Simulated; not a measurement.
**Run report: In$_{2}$SbAs, single-point calculation**

The run: single-point calculation of In$_{2}$SbAs (P-4m2, 4 atoms in the cell). Method and program: density functional or hybrid calculation with the settings of its input, plane waves.

The structure was built on a prototype by a generator; it need not be a known phase. The geometry comes from this level: r2SCAN.

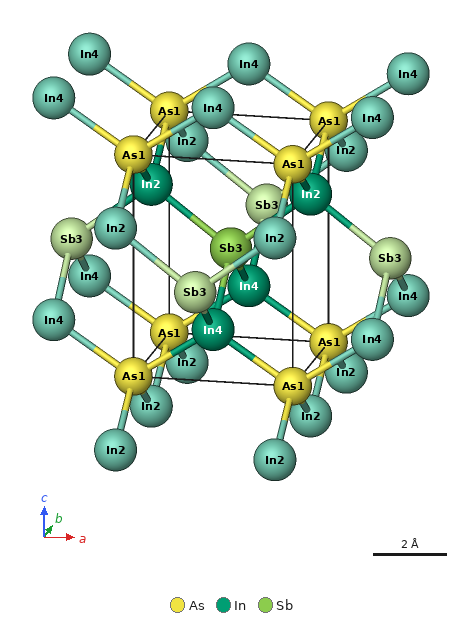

**Figure 1.** The input geometry (ball-and-stick view of the cell of the calculation, seen slightly off an axis; neighbours outside the cell are drawn fainter; atoms are numbered from 1 in the order of the input). Near neighbours in the crystal (not all of them lie inside the picture): As has 4 In at 2.68 Å; In has 2 As at 2.68 Å and 2 Sb at 2.81 Å; Sb has 4 In at 2.81 Å.

Input file
```yaml
crystal:
  lattice:
    - [4.4824182406, 0.0, 0.0]
    - [0.0, 4.4824182406, 0.0]
    - [0.0, 0.0, 6.3331213927]
  atoms:
    - { symbol: As, position: [0.0, 0.0, 0.0] }
    - { symbol: In, position: [0.0, 0.5, 0.7668656609] }
    - { symbol: Sb, position: [0.5, 0.5, 0.5] }
    - { symbol: In, position: [0.5, 0.0, 0.2331343391] }
kpoints:
  mp_grid: { grid: [4, 4, 2] }
hamiltonian:
  xc:
    exchange: pbe
    correlation: pbe
    exx: { coeff: 1.5, omega: 0.2078 }
scf:
  occupations: { method: fermi_dirac, width: 0.02 }
  n_extra_bands: 5
output:
  forces: true
  stress: true
  eigenvalues: true
```

Machine: 4 threads of Arm Neoverse V2, 24 GiB of memory available, shared host.

Command:
```bash
dft run input.yaml --threads 4 --pin off --max-ram 3686MiB --backend cpu --events-out ev --progress --plain --runs-dir out
```

The program's output
```
Error: invalid value for `hamiltonian.xc.exx.coeff`: must be finite and in (0, 1]; got 1.5
```

What the run reported

```csv
quantity,value
outcome,refused by the program
space group (tolerance 0.01 Å),P-4m2 (115)
```

What went wrong

Some settings of this run were drawn to be unusual or wrong. The program refused the input: “invalid value for `hamiltonian.xc.exx.coeff`: must be finite and in (0, 1]; got 1.5”

Timing: the run behind this (4 atoms in its input) lasted 0.01 s of wall time on 4 threads of Arm Neoverse V2. The machine was shared, and the program was a development build.
